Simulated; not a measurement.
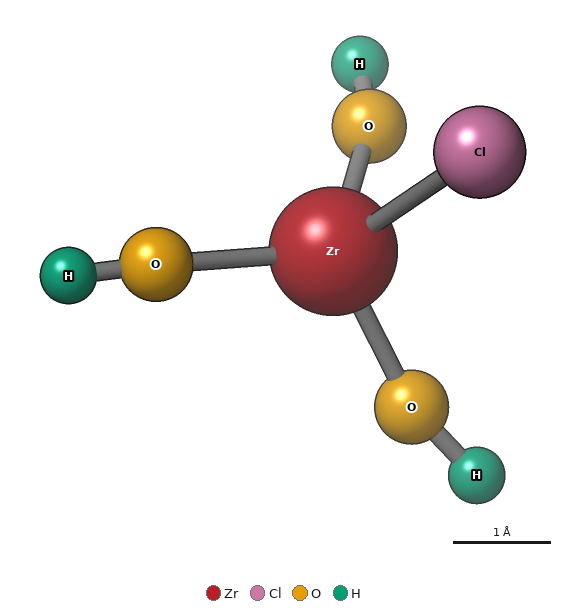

Figure 1. The starting structure (ball-and-stick view, seen at a tilt). Sticks mark near contacts. Bond lengths as drawn: Cl–Zr 2.42 Å, H–O 0.93 to 1.02 Å and O–Zr 1.90 to 1.97 Å.

## ZrH3ClO3: molecular dynamics (part 1 of 2)

The run: molecular dynamics of ZrH3ClO3. Method and program: RKS B3LYP/def2-SVP.

It belongs to a series of runs on one base structure; here: dynamics from the last frame of an earlier run.

The input
```yaml
crystal:
  periodic: [false, false, false]
  atoms:
    - { symbol: Zr, position_ang: [0.043861, -0.155729, 0.030033] }
    - { symbol: Cl, position_ang: [0.23609, -0.002088, 2.438739] }
    - { symbol: O, position_ang: [1.89965, -0.651015, -0.194638] }
    - { symbol: H, position_ang: [2.804954, -0.703741, -0.512904] }
    - { symbol: O, position_ang: [-0.583683, 1.509627, -0.808635] }
    - { symbol: H, position_ang: [-0.828473, 2.203266, -1.374379] }
    - { symbol: O, position_ang: [-0.969683, -1.721494, -0.337992] }
    - { symbol: H, position_ang: [-1.376235, -2.652713, -0.295944] }
basis:
  gaussian: { orbitals: def2-SVP }
hamiltonian:
  xc: b3lyp
md:
  timestep: 0.5
  n_steps: 150
  ensemble: nvt_nose_hoover
  temperature: 100.0
  initial_velocities: maxwell_boltzmann
  seed: 51604
```

Command:
```bash
dft run input.yaml --threads 2 --pin off --max-ram 3072MiB --backend cpu --events-out ev --progress --plain --runs-dir out
```

The program's output
```
Engine: dft, aarch64-unknown-linux-gnu
Functional definition: B3LYP
  parameter a0 = 0.2
  parameter ax = 0.72
  parameter ac = 0.81
  exchange = (1 - a0 - ax)*slater_x + ax*b88_x + a0*exact_x
  correlation = (1 - ac)*vwn_rpa_c + ac*lyp_c
1106 factors; integrals over basis functions are off by at most 2.4e-4 eV
mean field evaluation 1: about -19976.5004 eV, gradient 9.5e1 eV
mean field evaluation 2: about -19876.8140 eV, gradient 2.4e2 eV
mean field evaluation 4: about -19992.2002 eV, gradient 1.2e1 eV
mean field evaluation 8: about -19992.5490 eV, gradient 3.6e-1 eV
mean field evaluation 16: about -19992.5493 eV, gradient 1.5e-5 eV
mean field -19992.54929730 eV, -734.7126352392 hartree, gradient 1.5e-5 eV, S^2 0.000000; 0 other end points of the search recorded, 0 dependent functions left out
the calculation of the forces begins
reference -19992.54963603 eV, -734.7126476871 hartree; 28, 28 occupied and 78, 78 virtual orbitals, 1106 factors
md step     0: t =     0.00 fs  T =   100.0 K  F+E_penalty+E_count = -19992.54929730 eV  E_kin = 0.077556 eV  conserved = -19992.47174130 eV  (28 SCF iters)
these checks for a lower state are left out or cut short: starts, cluster_reference, orbital_swaps, neighbouring_geometries, increment
1106 factors; integrals over basis functions are off by at most 2.4e-4 eV
mean field -19992.54593158 eV, -734.7125115511 hartree, gradient 2.4e-5 eV, S^2 0.000000; 0 other end points of the search recorded, 0 dependent functions left out
the calculation of the forces begins
reference -19992.54627026 eV, -734.7125239974 hartree; 28, 28 occupied and 78, 78 virtual orbitals, 1106 factors
md step     1: t =     0.50 fs  T =    95.8 K  F+E_penalty+E_count = -19992.54593158 eV  E_kin = 0.074321 eV  conserved = -19992.47161015 eV  (24 SCF iters)
[... from here on the SCF iterations and repeated set-up lines of each step are left out, up to the last step ...]
md step     2: t =     1.00 fs  T =   123.7 K  F+E_penalty+E_count = -19992.56823324 eV  E_kin = 0.095933 eV  conserved = -19992.47229992 eV  (34 SCF iters)
md step     3: t =     1.50 fs  T =   170.2 K  F+E_penalty+E_count = -19992.60550236 eV  E_kin = 0.131983 eV  conserved = -19992.47351823 eV  (33 SCF iters)
md step     4: t =     2.00 fs  T =   211.8 K  F+E_penalty+E_count = -19992.63896523 eV  E_kin = 0.164249 eV  conserved = -19992.47470722 eV  (34 SCF iters)
md step     5: t =     2.50 fs  T =   226.0 K  F+E_penalty+E_count = -19992.65055221 eV  E_kin = 0.175238 eV  conserved = -19992.47528797 eV  (33 SCF iters)
md step     6: t =     3.00 fs  T =   202.7 K  F+E_penalty+E_count = -19992.63207828 eV  E_kin = 0.157183 eV  conserved = -19992.47484234 eV  (33 SCF iters)
md step     7: t =     3.50 fs  T =   152.1 K  F+E_penalty+E_count = -19992.59145380 eV  E_kin = 0.117961 eV  conserved = -19992.47341047 eV  (34 SCF iters)
md step     8: t =     4.00 fs  T =   102.3 K  F+E_penalty+E_count = -19992.55127492 eV  E_kin = 0.079366 eV  conserved = -19992.47180331 eV  (33 SCF iters)
md step     9: t =     4.50 fs  T =    83.4 K  F+E_penalty+E_count = -19992.53605536 eV  E_kin = 0.064707 eV  conserved = -19992.47122599 eV  (33 SCF iters)
md step    10: t =     5.00 fs  T =   106.1 K  F+E_penalty+E_count = -19992.55453413 eV  E_kin = 0.082278 eV  conserved = -19992.47211614 eV  (33 SCF iters)
md step    11: t =     5.50 fs  T =   154.1 K  F+E_penalty+E_count = -19992.59335700 eV  E_kin = 0.119520 eV  conserved = -19992.47367231 eV  (33 SCF iters)
md step    12: t =     6.00 fs  T =   197.9 K  F+E_penalty+E_count = -19992.62849536 eV  E_kin = 0.153497 eV  conserved = -19992.47479740 eV  (33 SCF iters)
md step    13: t =     6.50 fs  T =   214.5 K  F+E_penalty+E_count = -19992.64163840 eV  E_kin = 0.166358 eV  conserved = -19992.47502900 eV  (33 SCF iters)
md step    14: t =     7.00 fs  T =   197.6 K  F+E_penalty+E_count = -19992.62806375 eV  E_kin = 0.153258 eV  conserved = -19992.47449501 eV  (33 SCF iters)
md step    15: t =     7.50 fs  T =   156.8 K  F+E_penalty+E_count = -19992.59546567 eV  E_kin = 0.121591 eV  conserved = -19992.47350691 eV  (33 SCF iters)
md step    16: t =     8.00 fs  T =   111.3 K  F+E_penalty+E_count = -19992.55914733 eV  E_kin = 0.086311 eV  conserved = -19992.47242270 eV  (33 SCF iters)
md step    17: t =     8.50 fs  T =    82.4 K  F+E_penalty+E_count = -19992.53602848 eV  E_kin = 0.063904 eV  conserved = -19992.47167696 eV  (29 SCF iters)
md step    18: t =     9.00 fs  T =    84.4 K  F+E_penalty+E_count = -19992.53762609 eV  E_kin = 0.065488 eV  conserved = -19992.47166182 eV  (33 SCF iters)
md step    19: t =     9.50 fs  T =   117.5 K  F+E_penalty+E_count = -19992.56408784 eV  E_kin = 0.091127 eV  conserved = -19992.47245024 eV  (33 SCF iters)
md step    20: t =    10.00 fs  T =   166.3 K  F+E_penalty+E_count = -19992.60320923 eV  E_kin = 0.128952 eV  conserved = -19992.47369671 eV  (33 SCF iters)
md step    21: t =    10.50 fs  T =   206.8 K  F+E_penalty+E_count = -19992.63581612 eV  E_kin = 0.160355 eV  conserved = -19992.47483013 eV  (33 SCF iters)
md step    22: t =    11.00 fs  T =   217.6 K  F+E_penalty+E_count = -19992.64478232 eV  E_kin = 0.168778 eV  conserved = -19992.47528536 eV  (33 SCF iters)
md step    23: t =    11.50 fs  T =   191.4 K  F+E_penalty+E_count = -19992.62395906 eV  E_kin = 0.148460 eV  conserved = -19992.47468706 eV  (33 SCF iters)
md step    24: t =    12.00 fs  T =   141.3 K  F+E_penalty+E_count = -19992.58362009 eV  E_kin = 0.109557 eV  conserved = -19992.47316901 eV  (33 SCF iters)
md step    25: t =    12.50 fs  T =    96.7 K  F+E_penalty+E_count = -19992.54759005 eV  E_kin = 0.074995 eV  conserved = -19992.47163987 eV  (33 SCF iters)
md step    26: t =    13.00 fs  T =    86.2 K  F+E_penalty+E_count = -19992.53913397 eV  E_kin = 0.066863 eV  conserved = -19992.47126922 eV  (33 SCF iters)
md step    27: t =    13.50 fs  T =   116.7 K  F+E_penalty+E_count = -19992.56387965 eV  E_kin = 0.090509 eV  conserved = -19992.47231791 eV  (33 SCF iters)
md step    28: t =    14.00 fs  T =   169.0 K  F+E_penalty+E_count = -19992.60603078 eV  E_kin = 0.131031 eV  conserved = -19992.47387290 eV  (33 SCF iters)
md step    29: t =    14.50 fs  T =   213.2 K  F+E_penalty+E_count = -19992.64144910 eV  E_kin = 0.165327 eV  conserved = -19992.47489136 eV  (33 SCF iters)
md step    30: t =    15.00 fs  T =   228.3 K  F+E_penalty+E_count = -19992.65340184 eV  E_kin = 0.177034 eV  conserved = -19992.47500811 eV  (33 SCF iters)
md step    31: t =    15.50 fs  T =   210.3 K  F+E_penalty+E_count = -19992.63901726 eV  E_kin = 0.163126 eV  conserved = -19992.47439310 eV  (34 SCF iters)
md step    32: t =    16.00 fs  T =   170.7 K  F+E_penalty+E_count = -19992.60737425 eV  E_kin = 0.132383 eV  conserved = -19992.47336427 eV  (33 SCF iters)
md step    33: t =    16.50 fs  T =   129.5 K  F+E_penalty+E_count = -19992.57447559 eV  E_kin = 0.100448 eV  conserved = -19992.47229507 eV  (34 SCF iters)
md step    34: t =    17.00 fs  T =   107.7 K  F+E_penalty+E_count = -19992.55699889 eV  E_kin = 0.083546 eV  conserved = -19992.47163497 eV  (34 SCF iters)
md step    35: t =    17.50 fs  T =   117.9 K  F+E_penalty+E_count = -19992.56512278 eV  E_kin = 0.091477 eV  conserved = -19992.47174695 eV  (29 SCF iters)
md step    36: t =    18.00 fs  T =   157.8 K  F+E_penalty+E_count = -19992.59703864 eV  E_kin = 0.122403 eV  conserved = -19992.47263594 eV  (34 SCF iters)
md step    37: t =    18.50 fs  T =   210.1 K  F+E_penalty+E_count = -19992.63899531 eV  E_kin = 0.162953 eV  conserved = -19992.47390377 eV  (34 SCF iters)
md step    38: t =    19.00 fs  T =   250.4 K  F+E_penalty+E_count = -19992.67151212 eV  E_kin = 0.194222 eV  conserved = -19992.47496799 eV  (34 SCF iters)
md step    39: t =    19.50 fs  T =   258.9 K  F+E_penalty+E_count = -19992.67859163 eV  E_kin = 0.200768 eV  conserved = -19992.47528368 eV  (33 SCF iters)
md step    40: t =    20.00 fs  T =   230.8 K  F+E_penalty+E_count = -19992.65630458 eV  E_kin = 0.179012 eV  conserved = -19992.47452844 eV  (33 SCF iters)
md step    41: t =    20.50 fs  T =   182.3 K  F+E_penalty+E_count = -19992.61731261 eV  E_kin = 0.141408 eV  conserved = -19992.47294117 eV  (33 SCF iters)
md step    42: t =    21.00 fs  T =   144.1 K  F+E_penalty+E_count = -19992.58637608 eV  E_kin = 0.111726 eV  conserved = -19992.47152340 eV  (32 SCF iters)
md step    43: t =    21.50 fs  T =   142.3 K  F+E_penalty+E_count = -19992.58499764 eV  E_kin = 0.110345 eV  conserved = -19992.47138053 eV  (32 SCF iters)
md step    44: t =    22.00 fs  T =   179.7 K  F+E_penalty+E_count = -19992.61536303 eV  E_kin = 0.139343 eV  conserved = -19992.47258072 eV  (32 SCF iters)
md step    45: t =    22.50 fs  T =   234.1 K  F+E_penalty+E_count = -19992.65931708 eV  E_kin = 0.181540 eV  conserved = -19992.47411530 eV  (32 SCF iters)
md step    46: t =    23.00 fs  T =   275.9 K  F+E_penalty+E_count = -19992.69291367 eV  E_kin = 0.213954 eV  conserved = -19992.47501182 eV  (32 SCF iters)
md step    47: t =    23.50 fs  T =   286.2 K  F+E_penalty+E_count = -19992.70128541 eV  E_kin = 0.222000 eV  conserved = -19992.47500159 eV  (32 SCF iters)
md step    48: t =    24.00 fs  T =   264.0 K  F+E_penalty+E_count = -19992.68366635 eV  E_kin = 0.204744 eV  conserved = -19992.47429188 eV  (34 SCF iters)
md step    49: t =    24.50 fs  T =   222.5 K  F+E_penalty+E_count = -19992.65076473 eV  E_kin = 0.172596 eV  conserved = -19992.47321567 eV  (33 SCF iters)
md step    50: t =    25.00 fs  T =   183.1 K  F+E_penalty+E_count = -19992.61938962 eV  E_kin = 0.141982 eV  conserved = -19992.47217479 eV  (33 SCF iters)
md step    51: t =    25.50 fs  T =   165.9 K  F+E_penalty+E_count = -19992.60577801 eV  E_kin = 0.128669 eV  conserved = -19992.47163004 eV  (34 SCF iters)
md step    52: t =    26.00 fs  T =   181.4 K  F+E_penalty+E_count = -19992.61831721 eV  E_kin = 0.140693 eV  conserved = -19992.47189530 eV  (33 SCF iters)
md step    53: t =    26.50 fs  T =   224.3 K  F+E_penalty+E_count = -19992.65283674 eV  E_kin = 0.173920 eV  conserved = -19992.47288885 eV  (29 SCF iters)
md step    54: t =    27.00 fs  T =   275.2 K  F+E_penalty+E_count = -19992.69396915 eV  E_kin = 0.213403 eV  conserved = -19992.47415697 eV  (32 SCF iters)
md step    55: t =    27.50 fs  T =   309.8 K  F+E_penalty+E_count = -19992.72224675 eV  E_kin = 0.240254 eV  conserved = -19992.47511656 eV  (32 SCF iters)
md step    56: t =    28.00 fs  T =   310.4 K  F+E_penalty+E_count = -19992.72337637 eV  E_kin = 0.240728 eV  conserved = -19992.47525257 eV  (33 SCF iters)
md step    57: t =    28.50 fs  T =   276.0 K  F+E_penalty+E_count = -19992.69627962 eV  E_kin = 0.214052 eV  conserved = -19992.47431714 eV  (33 SCF iters)
md step    58: t =    29.00 fs  T =   226.0 K  F+E_penalty+E_count = -19992.65633880 eV  E_kin = 0.175287 eV  conserved = -19992.47268263 eV  (32 SCF iters)
md step    59: t =    29.50 fs  T =   191.7 K  F+E_penalty+E_count = -19992.62889712 eV  E_kin = 0.148699 eV  conserved = -19992.47143694 eV  (32 SCF iters)
md step    60: t =    30.00 fs  T =   196.1 K  F+E_penalty+E_count = -19992.63278608 eV  E_kin = 0.152086 eV  conserved = -19992.47156672 eV  (32 SCF iters)
md step    61: t =    30.50 fs  T =   236.7 K  F+E_penalty+E_count = -19992.66607616 eV  E_kin = 0.183611 eV  conserved = -19992.47290751 eV  (32 SCF iters)
md step    62: t =    31.00 fs  T =   288.7 K  F+E_penalty+E_count = -19992.70839724 eV  E_kin = 0.223934 eV  conserved = -19992.47437564 eV  (32 SCF iters)
md step    63: t =    31.50 fs  T =   323.5 K  F+E_penalty+E_count = -19992.73670261 eV  E_kin = 0.250868 eV  conserved = -19992.47510627 eV  (32 SCF iters)
md step    64: t =    32.00 fs  T =   325.4 K  F+E_penalty+E_count = -19992.73871349 eV  E_kin = 0.252337 eV  conserved = -19992.47494184 eV  (32 SCF iters)
md step    65: t =    32.50 fs  T =   296.5 K  F+E_penalty+E_count = -19992.71623065 eV  E_kin = 0.229961 eV  conserved = -19992.47413023 eV  (32 SCF iters)
md step    66: t =    33.00 fs  T =   252.6 K  F+E_penalty+E_count = -19992.68169662 eV  E_kin = 0.195888 eV  conserved = -19992.47302637 eV  (32 SCF iters)
md step    67: t =    33.50 fs  T =   215.3 K  F+E_penalty+E_count = -19992.65239064 eV  E_kin = 0.166987 eV  conserved = -19992.47205803 eV  (32 SCF iters)
md step    68: t =    34.00 fs  T =   203.5 K  F+E_penalty+E_count = -19992.64339164 eV  E_kin = 0.157856 eV  conserved = -19992.47167601 eV  (32 SCF iters)
md step    69: t =    34.50 fs  T =   224.4 K  F+E_penalty+E_count = -19992.66054537 eV  E_kin = 0.174035 eV  conserved = -19992.47211559 eV  (32 SCF iters)
md step    70: t =    35.00 fs  T =   269.2 K  F+E_penalty+E_count = -19992.69698551 eV  E_kin = 0.208762 eV  conserved = -19992.47319897 eV  (32 SCF iters)
md step    71: t =    35.50 fs  T =   316.9 K  F+E_penalty+E_count = -19992.73596871 eV  E_kin = 0.245746 eV  conserved = -19992.47443012 eV  (33 SCF iters)
md step    72: t =    36.00 fs  T =   343.9 K  F+E_penalty+E_count = -19992.75867615 eV  E_kin = 0.266751 eV  conserved = -19992.47523822 eV  (29 SCF iters)
md step    73: t =    36.50 fs  T =   335.9 K  F+E_penalty+E_count = -19992.75329940 eV  E_kin = 0.260504 eV  conserved = -19992.47515532 eV  (32 SCF iters)
md step    74: t =    37.00 fs  T =   296.1 K  F+E_penalty+E_count = -19992.72222604 eV  E_kin = 0.229633 eV  conserved = -19992.47403918 eV  (32 SCF iters)
md step    75: t =    37.50 fs  T =   247.2 K  F+E_penalty+E_count = -19992.68352537 eV  E_kin = 0.191744 eV  conserved = -19992.47242083 eV  (32 SCF iters)
md step    76: t =    38.00 fs  T =   220.0 K  F+E_penalty+E_count = -19992.66213963 eV  E_kin = 0.170634 eV  conserved = -19992.47143628 eV  (32 SCF iters)
md step    77: t =    38.50 fs  T =   232.4 K  F+E_penalty+E_count = -19992.67291276 eV  E_kin = 0.180277 eV  conserved = -19992.47186853 eV  (25 SCF iters)
md step    78: t =    39.00 fs  T =   276.6 K  F+E_penalty+E_count = -19992.70934813 eV  E_kin = 0.214481 eV  conserved = -19992.47330012 eV  (32 SCF iters)
md step    79: t =    39.50 fs  T =   325.5 K  F+E_penalty+E_count = -19992.74958053 eV  E_kin = 0.252414 eV  conserved = -19992.47463244 eV  (32 SCF iters)
md step    80: t =    40.00 fs  T =   352.9 K  F+E_penalty+E_count = -19992.77252880 eV  E_kin = 0.273717 eV  conserved = -19992.47515852 eV  (32 SCF iters)
md step    81: t =    40.50 fs  T =   347.4 K  F+E_penalty+E_count = -19992.76913682 eV  E_kin = 0.269455 eV  conserved = -19992.47483844 eV  (32 SCF iters)
md step    82: t =    41.00 fs  T =   314.4 K  F+E_penalty+E_count = -19992.74379930 eV  E_kin = 0.243846 eV  conserved = -19992.47395344 eV  (32 SCF iters)
md step    83: t =    41.50 fs  T =   271.2 K  F+E_penalty+E_count = -19992.71021425 eV  E_kin = 0.210296 eV  conserved = -19992.47287079 eV  (32 SCF iters)
md step    84: t =    42.00 fs  T =   238.9 K  F+E_penalty+E_count = -19992.68532072 eV  E_kin = 0.185318 eV  conserved = -19992.47202535 eV  (32 SCF iters)
md step    85: t =    42.50 fs  T =   234.1 K  F+E_penalty+E_count = -19992.68223115 eV  E_kin = 0.181550 eV  conserved = -19992.47182822 eV  (25 SCF iters)
md step    86: t =    43.00 fs  T =   260.1 K  F+E_penalty+E_count = -19992.70389815 eV  E_kin = 0.201694 eV  conserved = -19992.47242184 eV  (32 SCF iters)
md step    87: t =    43.50 fs  T =   305.2 K  F+E_penalty+E_count = -19992.74107655 eV  E_kin = 0.236665 eV  conserved = -19992.47354799 eV  (32 SCF iters)
md step    88: t =    44.00 fs  T =   347.6 K  F+E_penalty+E_count = -19992.77640768 eV  E_kin = 0.269578 eV  conserved = -19992.47469244 eV  (32 SCF iters)
md step    89: t =    44.50 fs  T =   365.7 K  F+E_penalty+E_count = -19992.79253529 eV  E_kin = 0.283657 eV  conserved = -19992.47531440 eV  (32 SCF iters)
md step    90: t =    45.00 fs  T =   349.0 K  F+E_penalty+E_count = -19992.78068758 eV  E_kin = 0.270648 eV  conserved = -19992.47501165 eV  (32 SCF iters)
md step    91: t =    45.50 fs  T =   305.0 K  F+E_penalty+E_count = -19992.74668568 eV  E_kin = 0.236516 eV  conserved = -19992.47377044 eV  (29 SCF iters)
md step    92: t =    46.00 fs  T =   258.6 K  F+E_penalty+E_count = -19992.71039108 eV  E_kin = 0.200529 eV  conserved = -19992.47225986 eV  (32 SCF iters)
md step    93: t =    46.50 fs  T =   238.2 K  F+E_penalty+E_count = -19992.69497573 eV  E_kin = 0.184717 eV  conserved = -19992.47158062 eV  (25 SCF iters)
md step    94: t =    47.00 fs  T =   256.1 K  F+E_penalty+E_count = -19992.71066415 eV  E_kin = 0.198641 eV  conserved = -19992.47226058 eV  (25 SCF iters)
md step    95: t =    47.50 fs  T =   299.8 K  F+E_penalty+E_count = -19992.74719818 eV  E_kin = 0.232509 eV  conserved = -19992.47369050 eV  (32 SCF iters)
md step    96: t =    48.00 fs  T =   342.1 K  F+E_penalty+E_count = -19992.78261772 eV  E_kin = 0.265328 eV  conserved = -19992.47484013 eV  (32 SCF iters)
md step    97: t =    48.50 fs  T =   360.2 K  F+E_penalty+E_count = -19992.79859233 eV  E_kin = 0.279353 eV  conserved = -19992.47517139 eV  (32 SCF iters)
md step    98: t =    49.00 fs  T =   346.5 K  F+E_penalty+E_count = -19992.78920013 eV  E_kin = 0.268738 eV  conserved = -19992.47473246 eV  (32 SCF iters)
md step    99: t =    49.50 fs  T =   309.1 K  F+E_penalty+E_count = -19992.76085874 eV  E_kin = 0.239741 eV  conserved = -19992.47381730 eV  (32 SCF iters)
md step   100: t =    50.00 fs  T =   266.0 K  F+E_penalty+E_count = -19992.72781476 eV  E_kin = 0.206321 eV  conserved = -19992.47279434 eV  (32 SCF iters)
md step   101: t =    50.50 fs  T =   237.3 K  F+E_penalty+E_count = -19992.70604649 eV  E_kin = 0.184019 eV  conserved = -19992.47208897 eV  (32 SCF iters)
md step   102: t =    51.00 fs  T =   236.3 K  F+E_penalty+E_count = -19992.70643860 eV  E_kin = 0.183267 eV  conserved = -19992.47205665 eV  (24 SCF iters)
md step   103: t =    51.50 fs  T =   263.4 K  F+E_penalty+E_count = -19992.72937353 eV  E_kin = 0.204252 eV  conserved = -19992.47275280 eV  (32 SCF iters)
md step   104: t =    52.00 fs  T =   304.8 K  F+E_penalty+E_count = -19992.76403444 eV  E_kin = 0.236359 eV  conserved = -19992.47386501 eV  (32 SCF iters)
md step   105: t =    52.50 fs  T =   339.1 K  F+E_penalty+E_count = -19992.79333562 eV  E_kin = 0.262985 eV  conserved = -19992.47488573 eV  (32 SCF iters)
md step   106: t =    53.00 fs  T =   347.3 K  F+E_penalty+E_count = -19992.80194907 eV  E_kin = 0.269373 eV  conserved = -19992.47531976 eV  (31 SCF iters)
md step   107: t =    53.50 fs  T =   322.7 K  F+E_penalty+E_count = -19992.78411080 eV  E_kin = 0.250236 eV  conserved = -19992.47484346 eV  (32 SCF iters)
md step   108: t =    54.00 fs  T =   276.1 K  F+E_penalty+E_count = -19992.74829232 eV  E_kin = 0.214094 eV  conserved = -19992.47356014 eV  (32 SCF iters)
md step   109: t =    54.50 fs  T =   232.9 K  F+E_penalty+E_count = -19992.71485525 eV  E_kin = 0.180621 eV  conserved = -19992.47221592 eV  (32 SCF iters)
md step   110: t =    55.00 fs  T =   218.3 K  F+E_penalty+E_count = -19992.70434970 eV  E_kin = 0.169292 eV  conserved = -19992.47180783 eV  (24 SCF iters)
md step   111: t =    55.50 fs  T =   239.5 K  F+E_penalty+E_count = -19992.72290203 eV  E_kin = 0.185758 eV  conserved = -19992.47263684 eV  (29 SCF iters)
md step   112: t =    56.00 fs  T =   281.1 K  F+E_penalty+E_count = -19992.75795966 eV  E_kin = 0.218013 eV  conserved = -19992.47400075 eV  (32 SCF iters)
md step   113: t =    56.50 fs  T =   317.1 K  F+E_penalty+E_count = -19992.78848557 eV  E_kin = 0.245895 eV  conserved = -19992.47497682 eV  (32 SCF iters)
md step   114: t =    57.00 fs  T =   327.8 K  F+E_penalty+E_count = -19992.79884290 eV  E_kin = 0.254253 eV  conserved = -19992.47515820 eV  (32 SCF iters)
```

Run time: the B3LYP/def2-SVP dynamics run behind this (8 atoms in its input) needed 8.9 min on 2 threads of Arm Neoverse V1, with a peak memory of 0.24 GiB. The host was shared, and the program was a development build.
